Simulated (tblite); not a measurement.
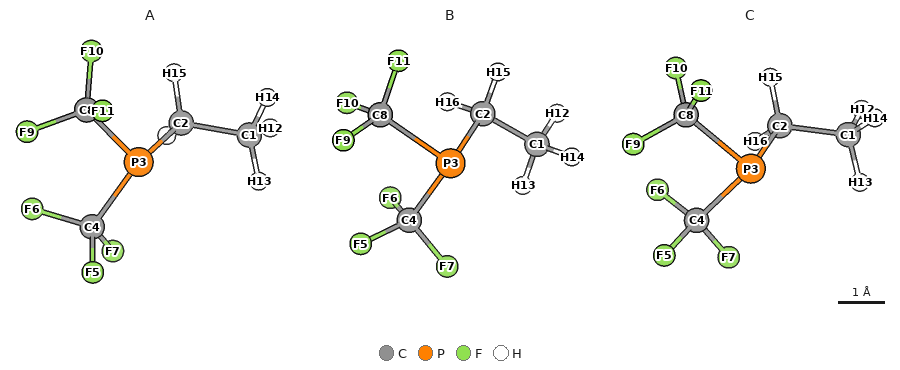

3 geometries from one relaxation of C4H5F6P, in shuffled order. Style: ball-and-stick. Shown at a tilt.

The calculation used tblite 0.8.0, GFN2-xTB geometry optimisation, gas phase. 

Put them in the order of the run, from the start to the converged end.

A, C, B. They are steps 0, 62, 143, at +150.9 kJ/mol, +12.4 kJ/mol relative to the last. F10 moves most after the best rigid fit: 1.66 Å. By element the largest moves are F 1.66 Å, H 1.46 Å, P 0.61 Å, C 0.58 Å. Among the contacts that change: C4–F5 1.407 → 1.334 Å, C8–F9 1.396 → 1.332 Å, P3–C4 1.844 → 1.904 Å, C4–F6 1.386 → 1.337 Å. Among the angles between lasting bonds that change: C2–P3–C8 113.0° → 95.9°, C2–P3–C4 114.1° → 98.4°, C4–P3–C8 107.2° → 94.6°. Groups turn about P3–C8 by about 70°, C2–P3 by about 50°, C1–C2 by about 30°. Over 143 geometry steps the energy falls by 150.9 kJ/mol.
